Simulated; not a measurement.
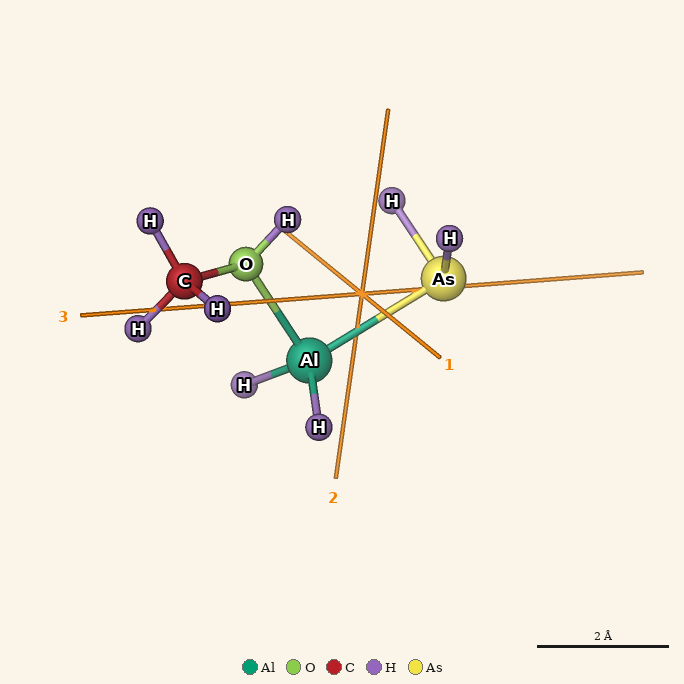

The three principal axes of inertia are drawn and numbered. Distant atoms are faded towards the background colour. The geometry was computed by an optimisation with PBE0-D4/def2-TZVP. Masses are those of the most abundant isotopes; constants are for the rigid equilibrium geometry.

Question: Which line is the a axis (least moment of inertia), which b and which c?

Answer: a is line 3, b is line 2, c is line 1; the moments are 62.0, 408, 450 u Å².

Question: Classify the rotor and give the rotational constants (MHz).

Answer: An asymmetric top (C1): A = 8153, B = 1239, C = 1123 MHz. Ray's parameter κ is −0.97, close to the prolate limit.

Run time: the PBE0-D4/def2-TZVP run behind this (12 atoms in its input) took 61 s (wall time) on 8 threads of Arm Neoverse V2. The host was shared, and the program was a development build.
